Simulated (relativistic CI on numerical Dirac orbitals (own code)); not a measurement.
Relativistic CI calculation, with input and output: Fe⁴⁺

- system: Fe⁴⁺.
- method: Dirac-Coulomb-Breit CI, KLI orbitals optimised for each configuration, model QED (radiative potential, 1s self-energy scaled to tabulated hydrogen-like ionisation energies), valence Slater integrals scaled by 0.8, Kramers-Heisenberg scattering through one core-hole configuration in a parametric crystal field (relativistic CI on numerical Dirac orbitals, in-house)

## Input file
```
atom Fe  Z=26  charge=4  electrons=22
nucleus A=56  rms_radius_fm=3.7377
hamiltonian dirac-coulomb  breit=on  qed=on  c_scale=1
orbitals kli  potential=per-configuration
slater_scale 0.8
correlation none
mixing on
configurations
  [Ar] 3d4
  [Ne] 3s2 3p5 3d5
end
rixs M2,3 T=300 core_hole_width=0.48
crystal_field D4h 10Dq=19000 Ds=20 Dt=620
```

Hardware: 1 CPU thread, shared host.

Launched within a batch (the task file carries these settings):
```bash
python <driver script> task.json out
```

The program writes its results to a structured record and prints no log; tables and figures of this report are taken from that record.

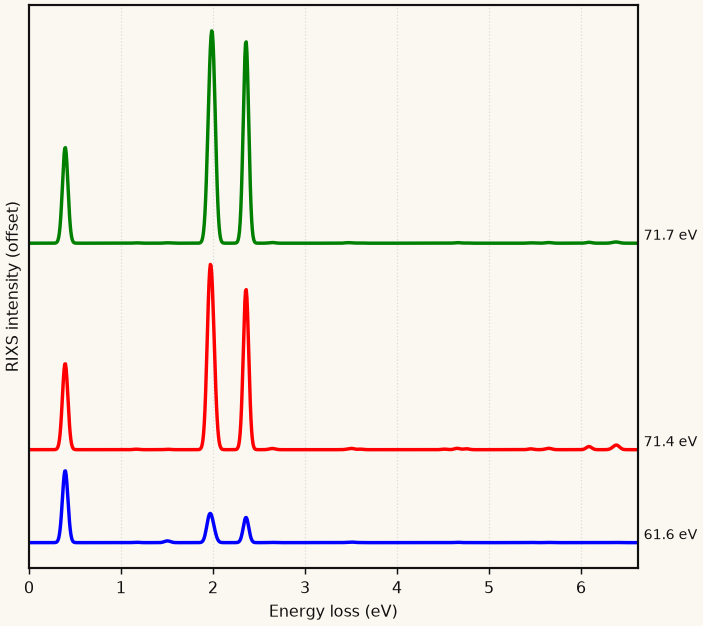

Fig. 1: Resonant inelastic X-ray scattering at the M₂,₃ edge of Fe⁴⁺, [Ar] 3d⁴, in a field of D4h symmetry with 10Dq = 19,000, Ds = 20, Dt = 620 cm⁻¹, for three incident energies; the elastic line is left out and the lowest final levels are broadened by a Gaussian of 0.07 eV. Computed by the Kramers–Heisenberg formula on Dirac–Coulomb–Breit multiplets, Slater integrals scaled by 0.8, 300 K, core-hole width 0.48 eV, all polarisations summed. At 61.6 eV the curve peaks at 0.40, 2.0 and 2.4 eV; among the strongest single levels are 0.398 eV (B₁+B₂, S = 2.0, 29 %), 0.392 eV (E, S = 2.0, 29 %) and 0.390 eV (A₁, S = 2.0, 14 %). At 71.4 eV the curve peaks at 0.40, 2.0 and 2.4 eV; among the strongest single levels are 2.36 eV (A₁+A₂, S = 2.0, 63 %), 2.36 eV (E, S = 2.0, 63 %) and 1.95 eV (E, S = 2.0, 48 %). At 71.7 eV the curve peaks at 0.40, 2.0 and 2.4 eV; among the strongest single levels are 2.36 eV (A₁+A₂, S = 2.0, 100 %), 2.01 eV (E, S = 2.0, 90 %) and 2.36 eV (E, S = 2.0, 68 %). Percentages refer to the strongest inelastic level of all.

## Key numbers

| quantity | value |
| --- | --- |
| outcome | converged |
| CPU time | 1.8 s |

## Remarks

To bear in mind: free-ion energies: absolute edge positions are off by a few eV from solids; atomic spin-orbit and Slater integrals without covalency.
